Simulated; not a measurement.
## Tl: geometry relaxation

Tl (Im-3m, 1 atom in the cell), computed with DFT, PBE, PAW with the program's default frozen-core files, scalar-relativistic, no spin polarisation.

The structure was built on a prototype by a generator; it need not be a known phase. It belongs to a series of runs on one base structure; here: cell relaxed at zero pressure.

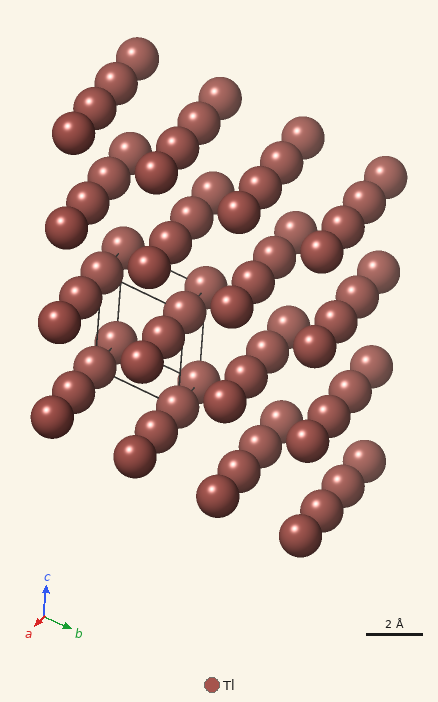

Figure 1. The starting structure (spheres-only view of the cell of the calculation, repeated 3 × 3 × 3, seen slightly off an axis). An atom can appear more than once, as a periodic image.

### Input
```yaml
crystal:
  lattice:
    - [-1.989339107, 1.989339107, 1.989339107]
    - [1.989339107, -1.989339107, 1.989339107]
    - [1.989339107, 1.989339107, -1.989339107]
  atoms:
    - { symbol: Tl, position: [0.0, 0.0, 0.0] }
kpoints:
  mp_grid: { grid: [18, 18, 18] }
scf:
  occupations: { method: fermi_dirac, width: 0.1 }
hamiltonian:
  xc: pbe
  pseudopotentials: { kind: paw }
output:
  forces: true
  stress: true
relax:
  f_tol: 0.005
  max_steps: 40
  cell: {}
```

Hardware: 1 thread of AMD EPYC (Zen 5), 32 GiB of memory available, shared host.

Run as:
```bash
dft run input.yaml --threads 1 --pin off --max-ram 3584MiB --backend cpu --events-out ev --progress --plain --runs-dir out
```

### Output
```
Engine: dft, x86_64-unknown-linux-gnu
Pseudopotentials: kind: paw
Pseudopotential: Tl, paw, valence charge 13, recommended cutoff 420 eV (normal), Tl.paw
Functional definition: PBE
  parameter kappa = 0.804
  parameter beta = 0.06672455060314922
  exchange = pbe_x(kappa = kappa, mu = beta*pi^2/3)
  correlation = pbe_c(beta = beta)
Crystal: 1 atoms, lattice volume = 31.491 Å³
Basis set: ecut = 420 eV, 627 PW (Γ), exchange–correlation on 48×48×48 points (8 copies of the dense FFT grid, shifted against one another)
Bands: 11, of which v1, the nominal top of the filled ones, is band 7 counted from 1 (6 counted from 0)
Symmetry: 48 space group operations
Space group: Im-3m (ITA 229), of the structure as read, at distance tolerance 3.2e-5 Å
k-points: 195 of 5832
Non-local potential: Tl, projectors of the file, l = 0: 2, l = 1: 2, l = 2: 2, l = 3: 1
PAW form: soft (Blöchl's): semilocal exchange-correlation on the pseudo side does not see the compensation charge
PAW one-centre angular grid: Tl, 590 points (default); XC on 64 Gauss nodes
Initial density: superposition of atomic densities (neutral atoms: chi_scale 0, normalization atom), corrected by the library's trained network
Initial wavefunctions: pseudopotential atomic-orbital guess
Functional: x = pbe(κ = 0.804, μ = 0.2195149727645171), c = pbe(β = 0.06672455060314922)
SCF iter   1: F=—  HF=-11444.155519 eV  |F-HF|=—  |Δ(HF+E_count)|=         —  Δρ=5.59e-4  dr2=5.51e-5  ethr=1.77e-3  ⟨swp⟩=5.4  Hψ=13482  notcnv=0
preconditioner: auto → Kerker (q_TF=auto, 2.354 Å⁻¹)  [metal: Δε(μ)=0.022 eV  Ē_g=17.141 eV  σ=0.100 eV  W_gap=0.05  n_scr=12 (ndim 8)  ℏωp=23.9 eV  f_vac=0.000  D(μ)=0.48/eV (n_scr^D=0)]
SCF iter   2: F=—  HF=-11444.155041 eV  |F-HF|=—  |Δ(HF+E_count)|=   4.78e-4  Δρ=3.37e-4  dr2=2.68e-5  ethr=4.24e-7  ⟨swp⟩=2.5  Hψ=5121  notcnv=0
SCF iter   3: F=—  HF=-11444.155043 eV  |F-HF|=—  |Δ(HF+E_count)|=   2.35e-6  Δρ=1.85e-4  dr2=6.97e-6  ethr=2.07e-7  ⟨swp⟩=2.1  Hψ=3257  notcnv=0
SCF iter   4: F=—  HF=-11444.155046 eV  |F-HF|=—  |Δ(HF+E_count)|=   3.08e-6  Δρ=4.66e-5  dr2=5.39e-7  ethr=5.36e-8  ⟨swp⟩=2.1  Hψ=2519  notcnv=0
iter 5 did not close the SCF: its close was put off for the readings that it lacked (scf_convergence_deferred on its scf_iter line)
SCF iter   5: F=-11444.155046 eV  HF=-11444.155046 eV  |F-HF|=1.14e-8  |Δ(HF+E_count)|=   1.27e-7  Δρ=1.02e-5  dr2=2.35e-8  ethr=4.15e-9  ⟨swp⟩=2.9  Hψ=3377  notcnv=0
SCF iter   6: F=-11444.155046 eV  HF=-11444.155046 eV  |F-HF|=1.40e-9  |Δ(HF+E_count)|=   1.51e-8  Δρ=4.99e-6  dr2=6.40e-9  ethr=1.81e-10  ⟨swp⟩=2.2  Hψ=6506  notcnv=0
SCF 1 converged in 6 iterations: F = -11444.155046 eV  dr2 = 6.40e-9
  greatest PAW one-centre occupation: 0.963 electrons in one spin orbital (limit 2), on the Tl atom at site 0 (counted from 0), in its partial waves of l = 2
relax step   1: F+E_penalty+E_count = -11444.15504644 eV  Δ(F+E_penalty+E_count) = +0.000e0 eV  max|allowed force component| = 0.000e0 eV/Å  Δτ_max = 0.0000 Å  P = -0.070 GPa  Ω = 31.491 Å³  (6 SCF iters, dr2 threshold 1.00e-7 eV, accepted)
Crystal: 1 atoms, lattice volume = 31.441 Å³
Initial density: handed on by an earlier stage of this run
Initial wavefunctions: those handed on with the density
iter 1 solved again at ethr=2.24e-9 eV; its pass at ethr=3.10e-3 eV (dr2=2.91e-7 eV) is discarded
SCF iter   1: F=—  HF=-11444.155075 eV  |F-HF|=—  |Δ(HF+E_count)|=         —  Δρ=3.08e-5  dr2=4.40e-7  ethr=2.24e-9  ⟨swp⟩=2.5  Hψ=18211  notcnv=0
preconditioner: auto → Kerker (q_TF=auto, 2.355 Å⁻¹)  [metal: Δε(μ)=0.022 eV  Ē_g=17.156 eV  σ=0.100 eV  W_gap=0.05  n_scr=12 (ndim 8)  ℏωp=23.9 eV  f_vac=0.000  D(μ)=0.47/eV (n_scr^D=0)]
SCF iter   2: F=—  HF=-11444.155075 eV  |F-HF|=—  |Δ(HF+E_count)|=   7.38e-7  Δρ=1.86e-5  dr2=1.42e-7  ethr=2.24e-9  ⟨swp⟩=2.0  Hψ=3364  notcnv=0
SCF iter   3: F=-11444.155075 eV  HF=-11444.155075 eV  |F-HF|=1.40e-10  |Δ(HF+E_count)|=   3.21e-8  Δρ=4.83e-6  dr2=7.60e-9  ethr=9.47e-11  ⟨swp⟩=3.0  Hψ=8081  notcnv=0
SCF 2 converged in 3 iterations: F = -11444.155075 eV  dr2 = 7.60e-9
relax step   2: F+E_penalty+E_count = -11444.15507526 eV  Δ(F+E_penalty+E_count) = -2.882e-5 eV  max|allowed force component| = 0.000e0 eV/Å  Δτ_max = 0.0000 Å  P = -0.029 GPa  Ω = 31.441 Å³  energy of the carried Pulay correction = +1.333e-5 eV  (3 SCF iters, dr2 threshold 1.23e-8 eV, accepted)
Initial wavefunctions: pseudopotential atomic-orbital guess (no wavefunctions were taken with the density)
iter 1 solved again at ethr=1.91e-7 eV; its pass at ethr=3.10e-3 eV (dr2=2.48e-5 eV) is discarded
SCF iter   1: F=—  HF=-11444.155063 eV  |F-HF|=—  |Δ(HF+E_count)|=         —  Δρ=5.52e-6  dr2=8.00e-9  ethr=1.91e-7  ⟨swp⟩=3.4  Hψ=19563  notcnv=0
eigensolver tolerance schedule: the retry pair's looser diagonalisation over-reported the residual by 3100.02 of it (diagonalisation noise at 0.24 of the residual, at the tolerance the schedule requests for it); recorded, not acted on — ethr = c·dr2/N_el stays at c = 1.0e-1
preconditioner: auto → Kerker (q_TF=auto, 2.355 Å⁻¹)  [metal: Δε(μ)=0.022 eV  Ē_g=17.157 eV  σ=0.100 eV  W_gap=0.05  n_scr=12 (ndim 8)  ℏωp=23.9 eV  f_vac=0.000  D(μ)=0.47/eV (n_scr^D=0)]
SCF iter   2: F=—  HF=-11444.155064 eV  |F-HF|=—  |Δ(HF+E_count)|=   1.43e-6  Δρ=3.85e-6  dr2=3.96e-9  ethr=6.16e-11  ⟨swp⟩=1.6  Hψ=2662  notcnv=0
SCF iter   3: F=—  HF=-11444.155064 eV  |F-HF|=—  |Δ(HF+E_count)|=  4.02e-10  Δρ=1.27e-6  dr2=2.53e-10  ethr=3.05e-11  ⟨swp⟩=2.2  Hψ=3435  notcnv=0
SCF iter   4: F=—  HF=-11444.155064 eV  |F-HF|=—  |Δ(HF+E_count)|=  8.73e-11  Δρ=7.89e-7  dr2=9.15e-11  ethr=1.94e-12  ⟨swp⟩=2.0  Hψ=2945  notcnv=0
SCF iter   5: F=—  HF=-11444.155064 eV  |F-HF|=—  |Δ(HF+E_count)|=  1.82e-12  Δρ=2.90e-7  dr2=1.55e-11  ethr=1.00e-12  ⟨swp⟩=2.0  Hψ=3345  notcnv=0
SCF iter   6: F=-11444.155064 eV  HF=-11444.155064 eV  |F-HF|=1.82e-12  |Δ(HF+E_count)|=  9.09e-12  Δρ=9.03e-8  dr2=1.47e-12  ethr=1.00e-12  ⟨swp⟩=4.3  Hψ=6838  notcnv=0
SCF 3 converged in 6 iterations: F = -11444.155064 eV  dr2 = 1.47e-12
relax step   3: F+E_penalty+E_count = -11444.15506397 eV  Δ(F+E_penalty+E_count) = +1.129e-5 eV  max|allowed force component| = 0.000e0 eV/Å  Δτ_max = 0.0000 Å  P = -0.029 GPa  Ω = 31.441 Å³  stress off target by 2.88e-2 GPa  SCF on the basis re-selected at this cell (its energy is not comparable with the rows above)  (6 SCF iters)
```

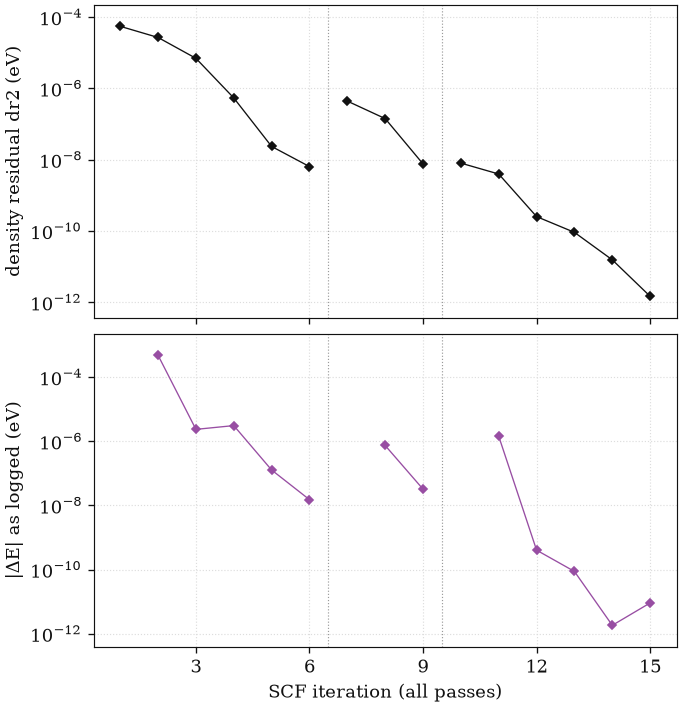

Figure 2. Convergence of the self-consistent field: density residual dr2 and size of the energy change against the SCF iteration. The dotted lines part the SCF passes of the relaxation: geometry steps, rejected trials and re-solves on a re-selected basis. The passes take 6, 3 and 6 iterations.

```
basis re-selected at this cell: Δ(F+E_penalty+E_count) = +1.129e-5 eV, ΔP = +0.000 GPa vs the last step (what re-selecting the basis moved, of the pressure what is left beyond the Pulay correction that the steps carried, after the strain that the cell walked since its last selection, with what the two solves' SCF thresholds leave and, on support functions, any second-order correction that the steps lacked; it is no measure of the basis error at this ecutwfc). This SCF's stress stands 2.88e-2 GPa from its target on what of the cell is left free (relax.cell.stress_tol is 5.00e-2 GPa) and its largest allowed force component is 0.00e0 eV/Å (relax.f_tol is 5.00e-3 eV/Å): within both
SCF converged after 6 iterations
Free energy (F): -11444.155064 eV
Harris-Foulkes:  -11444.155064 eV  (|F-HF|=1.82e-12)
Internal energy: -11444.138909 eV  (E = F + TS)
E sigma→0 (E₀):  -11444.146987 eV
Entropy (-TS):   -0.016155 eV (-16.155 meV/atom)
Fermi energy:    9.152092 eV
--- Per-component energies (eV) ---
  E_band       = -7.671005
  E_kinetic    = 333.024175
  E_local      = -928.975658  (includes V_loc(G=0)·N_el)
  E_nonlocal   = 317.125001
  E_hartree    = 342.708231
  E_xc         = -230.494124
  E_vxc        = -141.791333  (∫ρ·V_xc dr)
  E_paw        = -10163.975887  (= ΣΔE_a)
  E_vpaw       = -272.469652  (= ΣTr[D̂ρ^β])
  E_aug_tail   = 0.000034  (compensation charges beyond the density's cutoff)
  E_ewald      = -1113.550680
  E_smearing   = -0.016155  (= −TS)
  E_closure    = 0.000000  (closes the sum)
  Σ components = -11444.155064   (vs F -11444.155064, Δ=0.00e0)
--- Forces (eV/Å), atoms counted from 1 ---
  atom   1  Tl    -0.00000000     0.00000000    -0.00000000
  max |Σ_I F_I| component: 9.04e-32 eV/Å
--- Stress (GPa, compression-positive) ---
       -0.028792      -0.000000      -0.000000
       -0.000000      -0.028792      -0.000000
        0.000000       0.000000      -0.028792
  P = ⅓ Tr σ = -0.0288 GPa (-0.288 kbar)
--- Relaxed structure (2 steps of the walk, 2 accepted, 1 SCFs on fresh bases) ---
  F+E_penalty+E_count = -11444.15506397 eV   max|allowed force component| = 0.000e0 eV/Å   (the final SCF, on the basis selected at the relaxed cell)
  cell:  # Å, volume = 31.4409 Å³
    - [-1.9882841071533102, 1.9882841071533102, 1.9882841071533102]
    - [1.9882841071533102, -1.9882841071533102, 1.9882841071533102]
    - [1.9882841071533102, 1.9882841071533102, -1.9882841071533102]
  atoms:
    - { symbol: Tl, position: [0.0, 0.0, 0.0] }
```

### Trajectory as extended XYZ (Å, eV, eV/Å), 3 frames, from step=1 to step=3
```
1
Lattice="-1.9893 1.9893 1.9893 1.9893 -1.9893 1.9893 1.9893 1.9893 -1.9893" Properties=species:S:1:pos:R:3:forces:R:3 step=1 energy=-11444.15505 pressure_GPa=-0.07
Tl    0.0000    0.0000    0.0000    0.0000   0.0000   0.0000
1
Lattice="-1.9883 1.9883 1.9883 1.9883 -1.9883 1.9883 1.9883 1.9883 -1.9883" Properties=species:S:1:pos:R:3:forces:R:3 step=2 energy=-11444.15508 pressure_GPa=-0.03
Tl    0.0000    0.0000    0.0000    0.0000   0.0000   0.0000
1
Lattice="-1.9883 1.9883 1.9883 1.9883 -1.9883 1.9883 1.9883 1.9883 -1.9883" Properties=species:S:1:pos:R:3:forces:R:3 step=3 energy=-11444.15506 pressure_GPa=-0.03
Tl    0.0000    0.0000    0.0000    0.0000   0.0000   0.0000
```

### Results in brief

- outcome: converged
- space group (tolerance 0.01 Å): Im-3m (229)
- electrons treated: 13
- free energy: −11444.1551 eV
- Fermi energy: 9.152 eV
- pressure: −0.03 GPa
- final volume: 31.44 Å³
- largest force (length of the vector) at the end: under 0.001 eV/Å
- final cell: a = 3.444 Å, b = 3.444 Å, c = 3.444 Å, α = 109.47°, β = 109.47°, γ = 109.47°
- wall time: 2.8 s
- peak memory: 0.41 GiB

### Remarks

Spin–orbit coupling is left out, which matters for Tl.
